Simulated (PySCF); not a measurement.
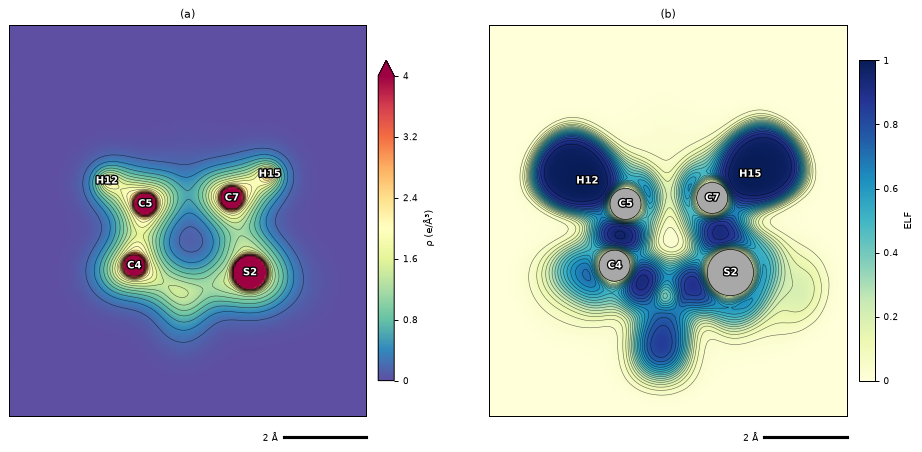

Figure. C$_{6}$H$_{9}$OS (doublet). (a) total electron density; (b) electron localisation function on the plane of atoms S2, C7 and H15. Grey discs cover the atomic cores in the ELF map.

Geometry: GFN2-xTB.

Method: UKS B3LYP, pcH-1 on C H O S, non-relativistic, mean-field spin-orbit, GIAO (PySCF 2.14.0, density-fitted response routines).

```xyz
17

O     1.2569    2.2134    1.6662
S     0.8318    0.8174    1.5377
C     1.6733    0.1123    0.1807
C     1.0385   -0.9088   -0.6810
C    -0.4673   -0.6726   -0.7798
C    -1.1279   -0.7741    0.6065
C    -0.8621    0.7202    0.7582
C    -0.7766    0.8359   -0.7595
H     2.7430    0.2301    0.1817
H     1.4959   -0.8564   -1.6757
H     1.2221   -1.9292   -0.3121
H    -0.9067   -1.2645   -1.5826
H    -2.1885   -1.0155    0.5556
H    -0.6438   -1.4264    1.3324
H    -1.5382    1.3546    1.3252
H    -0.0161    1.5054   -1.1569
H    -1.7414    1.0704   -1.2064
```

### What does the map show?

Atoms in the plane: S, C and H. C–H (1.09 Å): ρ at the midpoint is about 2 e/Å³; the ELF climbs to about 1 towards the hydrogen, as it does in any bond to H: an ordinary covalent bond to hydrogen. C–C (1.53 Å): ρ is about 1.6 e/Å³ halfway; the ELF peaks at about 0.95 between the atoms, as expected for a shared electron pair. C–S (1.87 Å): ρ at the midpoint is about 1.2 e/Å³; the ELF peaks at about 0.90 between the atoms (localised, covalent bonding).

Timing: the PySCF run behind this (17 atoms in its input) needed 2 min (wall time) on one thread of Arm Neoverse V2, with a peak memory of 0.97 GiB. The host was shared, so the time is rough.
